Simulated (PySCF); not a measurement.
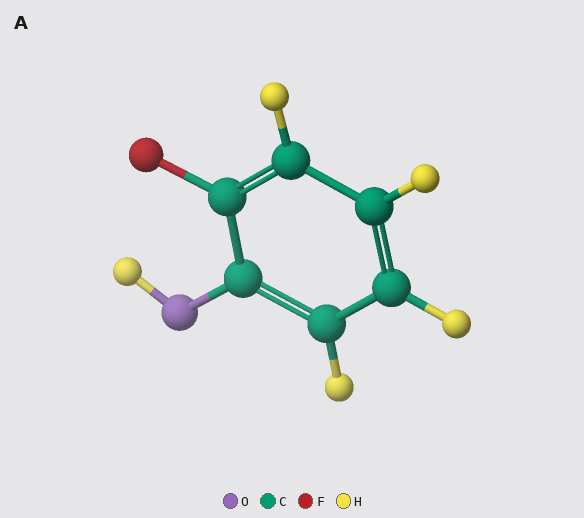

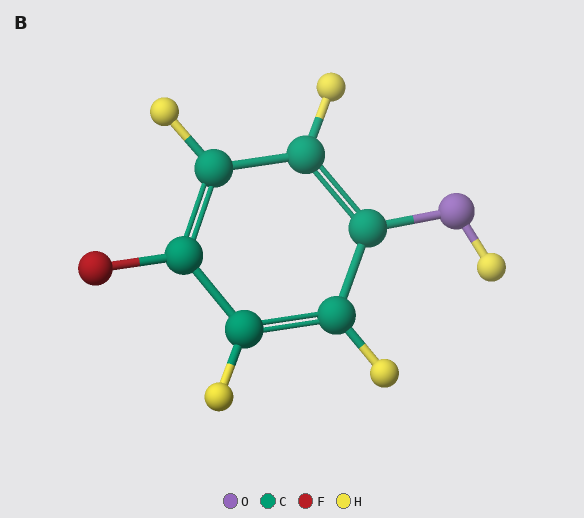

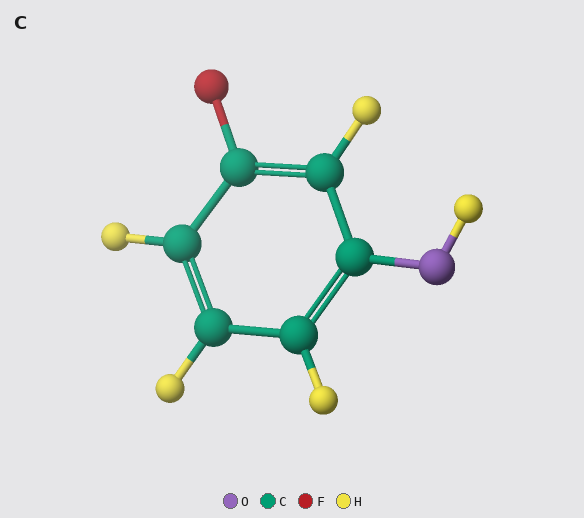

3 stationary structures of one formula. Geometries: PBE0-D3(BJ)/def2-SVP. Electronic energies: PBE0-D3(BJ)/def2-SVP (PySCF 2.14.0), without zero-point energy. No frequency run is at hand to confirm each as a minimum.

> How are they related?

They are constitutional isomers of C6H5FO: A `Oc1ccccc1F`, B `Oc1ccc(F)cc1`, C `Oc1cccc(F)c1`.

> Which is lowest in energy, and by how much?

C is lowest; A lies 0.031 eV above it, B lies 0.063 eV above it.

Timing: 3 timed runs behind this (PBE0-D3(BJ)/def2-SVP geometry optimisation; inputs of 13 atoms) took 33 to 45 s of wall time each, on one thread (processor not recorded).
